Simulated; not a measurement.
**C$_{3}$H$_{9}$GaO (SMILES C[CH2][Ga]([CH3])[OH]): density, localisation and related maps**

```xyz
14

C    -0.0171   -0.3427   -2.3910
C     0.1729   -0.1221   -0.8865
C    -0.3437    2.4710    1.5683
Ga   -0.3644    1.6797   -0.2359
O    -0.9939    2.8301   -1.4796
H     0.5710    0.3753   -2.9868
H     0.2951   -1.3531   -2.7064
H    -1.0717   -0.2245   -2.6916
H    -0.3977   -0.8679   -0.3043
H     1.2280   -0.2751   -0.5967
H    -1.3807    2.6241    1.9087
H     0.1773    1.8421    2.3051
H     0.1415    3.4589    1.5309
H    -1.0292    2.4779   -2.3776
```

Geometry: B3LYP-D3(BJ)/def2-SVP.

These are results of isolated molecule in a Gaussian basis; Kohn-Sham density functional theory, functional PBE0, not measurements.

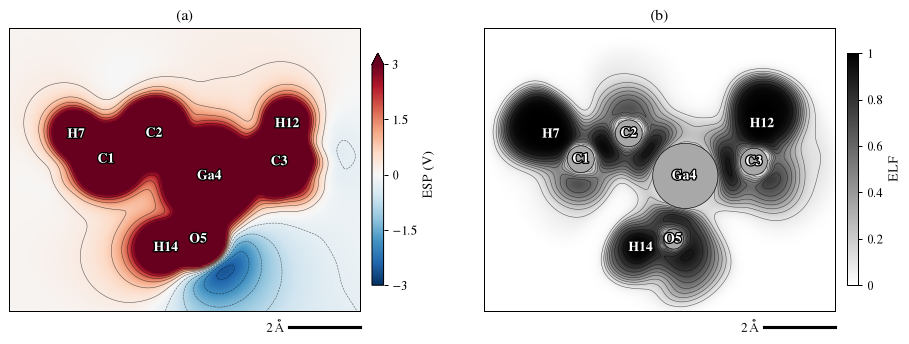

Figure 1. (a) electrostatic potential; (b) electron localisation function on the plane of atoms Ga4, O5 and H14. Grey discs cover the atomic cores in the ELF map.

Q: What do the fields say about this system?

A: The plane passes through C, Ga, O and H nuclei.
C–C (1.53 Å): the ELF peaks at about 0.95 between the atoms, as expected for localised, covalent bonding.
Ga–O (1.81 Å): the ELF peaks at about 0.85 in the valence shell of O, 0.6 Å from its nucleus, and is about 0.25 at the midpoint.
C–Ga (1.97 Å): the ELF peaks at about 0.90 in the valence shell of C, 0.7 Å from its nucleus, and is about 0.60 at the midpoint.
O–H (0.97 Å): the ELF climbs to about 1 towards the hydrogen, as it does in any bond to H (a covalent bond by its length).
C–H (1.10 Å): the ELF climbs to about 1 towards the hydrogen; an ordinary covalent bond to hydrogen.
The ELF also peaks beside O5, away from the bonds: lone-pair regions.
In this plane, outside the dense part of the molecule, the potential is most negative (−2.6 V) near O5.

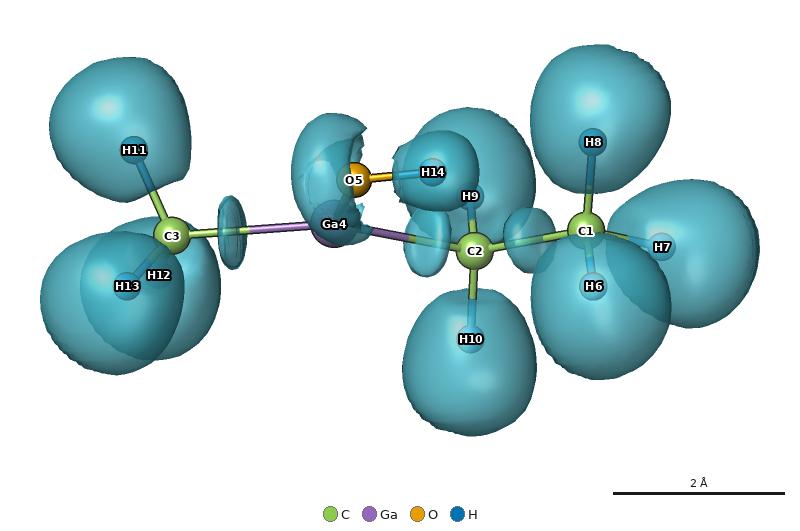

Figure 2. Isosurface of the electron localisation function at 0.85 (cyan), seen from one side. Core shells and regions of very low density are left out.

Q: Where are the electrons localised?

A: At this value the surface marks out one region between bonded C–C atoms (shared pairs), nine regions around hydrogen nuclei, two lobes of the valence shell of C pointing towards Ga (polar bonds) and one lobe on O, pointing away from the bonds (lone pairs, which may merge into one lobe).

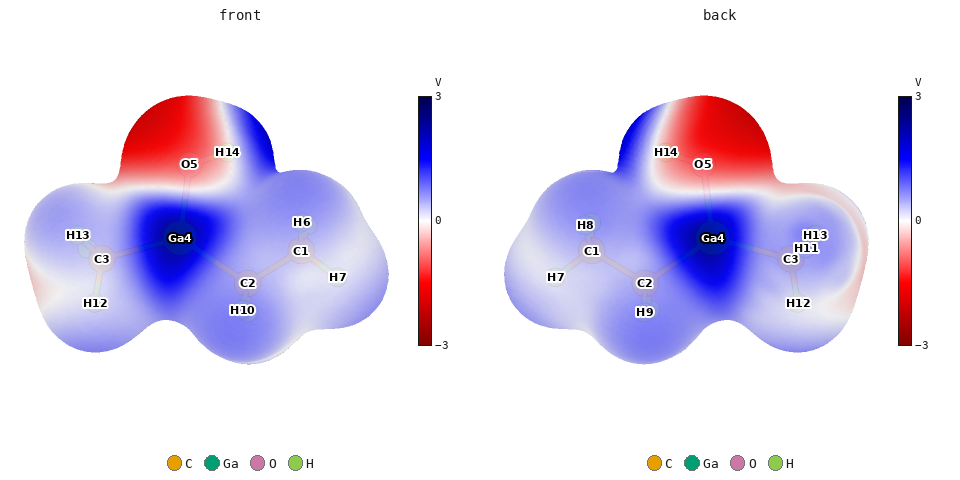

Figure 3. The molecular electrostatic potential painted on the density surface at 0.002 e/bohr³, seen from the front and from behind; red is negative and blue positive.

Q: Which sites attract a positive test charge, and which a negative one?

A: A positive charge is drawn to the negative regions and a negative charge to the positive ones. The most negative region (about −2.0 V) lies over O5, the most positive (about +2.3 V) over Ga4. O5 is a likely acceptor of a hydrogen bond.

Q: How polar is the molecule by this calculation?

A: Its dipole moment is 2.05 D.

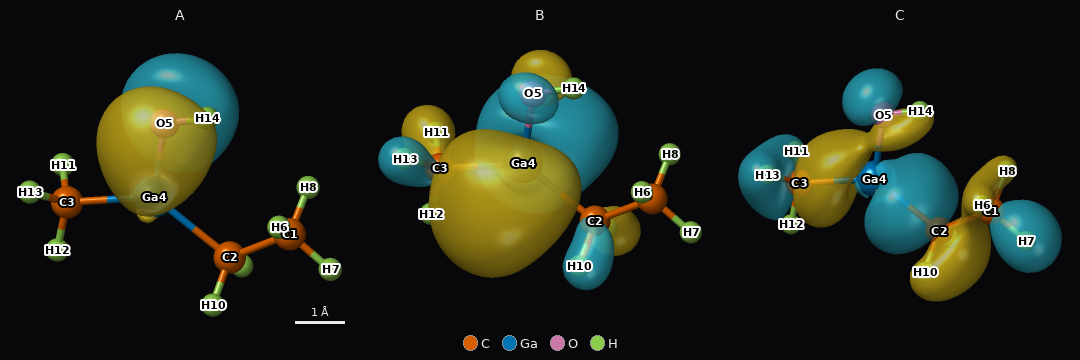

Figure 4. Three frontier orbitals at ±0.08 Å⁻³ᐟ² (yellow and cyan are the two phases), in no order.

Q: Order the three orbitals by energy and name them.

A: A is the HOMO−1 (−8.50 eV). It lies mainly on O5 (about 80 %) and Ga4 (about 10 %); largely a lone pair of O5. C is the HOMO (−7.44 eV). It lies mainly on C2 (about 30 %), Ga4 (about 20 %), C3 (about 15 %), O5 (about 10 %) and C1 (about 5 %). B is the LUMO (−0.31 eV). It lies mainly on Ga4 (about 65 %), O5 (about 5 %), C2 (about 5 %) and C3 (about 5 %).

Q: What is the HOMO–LUMO gap?

A: 7.13 eV between the orbital energies.

Time and hardware: the run behind this (14 atoms in its input) took 4.8 s of wall time on 2 threads of Intel Xeon 6975P-C (Granite Rapids). Launch command: `dft run input.yaml --threads 2 --pin off --max-ram 4350MiB --events-out events.jsonl --progress --plain --runs-dir runs`. The host was shared, and the program was a development build.
